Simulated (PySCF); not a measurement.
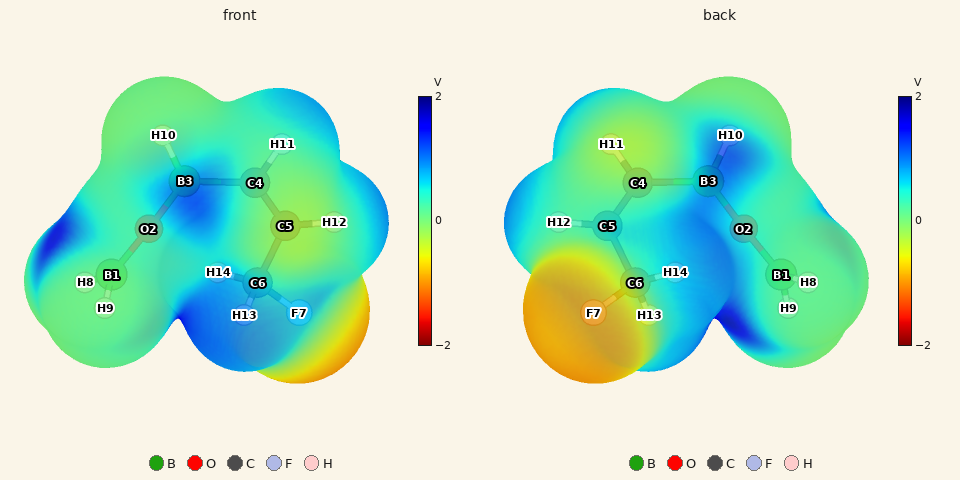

Figure 1: C3H7B2FO (SMILES BOB/C=C\CF). The electrostatic potential painted on the density surface at 0.002 e/bohr³, seen from the front and from behind; the colour scale runs from red (negative) to blue (positive).

Geometry: GFN2-xTB.

Computed with PBE0/pcSseg-1, SCF density, gas phase, non-relativistic in PySCF.

```json
{"atom": "B", "x (Å)": "2.2528", "y (Å)": "-0.2574", "z (Å)": "-0.6697"}
{"atom": "O", "x (Å)": "1.4318", "y (Å)": "-0.3756", "z (Å)": "0.3250"}
{"atom": "B", "x (Å)": "0.6621", "y (Å)": "-0.4972", "z (Å)": "1.3699"}
{"atom": "C", "x (Å)": "-0.8355", "y (Å)": "-0.0193", "z (Å)": "1.3795"}
{"atom": "C", "x (Å)": "-1.5794", "y (Å)": "0.3411", "z (Å)": "0.3346"}
{"atom": "C", "x (Å)": "-1.1167", "y (Å)": "0.3619", "z (Å)": "-1.0865"}
{"atom": "F", "x (Å)": "-2.1765", "y (Å)": "0.5890", "z (Å)": "-1.9336"}
{"atom": "H", "x (Å)": "2.3367", "y (Å)": "-1.1269", "z (Å)": "-1.4646"}
{"atom": "H", "x (Å)": "2.9081", "y (Å)": "0.7194", "z (Å)": "-0.7722"}
{"atom": "H", "x (Å)": "1.1165", "y (Å)": "-0.9809", "z (Å)": "2.3483"}
{"atom": "H", "x (Å)": "-1.3239", "y (Å)": "0.0141", "z (Å)": "2.3459"}
{"atom": "H", "x (Å)": "-2.6109", "y (Å)": "0.6507", "z (Å)": "0.4549"}
{"atom": "H", "x (Å)": "-0.3972", "y (Å)": "1.1709", "z (Å)": "-1.2649"}
{"atom": "H", "x (Å)": "-0.6685", "y (Å)": "-0.5903", "z (Å)": "-1.3886"}
```

### Where is the surface potential most negative and most positive?

The most negative region (about −1.0 V, or −23 kcal/mol for a unit charge) lies over F7, the most positive (about +1.6 V, or +37 kcal/mol for a unit charge) over B1.

### What dipole moment does the calculation give?

Its dipole moment is 1.07 D.

Time and hardware: the PBE0/pcSseg-1 NMR shielding run behind this (14 atoms in its input) took 35 s (wall time) on one thread of Arm Neoverse N1, with a peak memory of 0.72 GiB. The host was shared, so the time is rough.
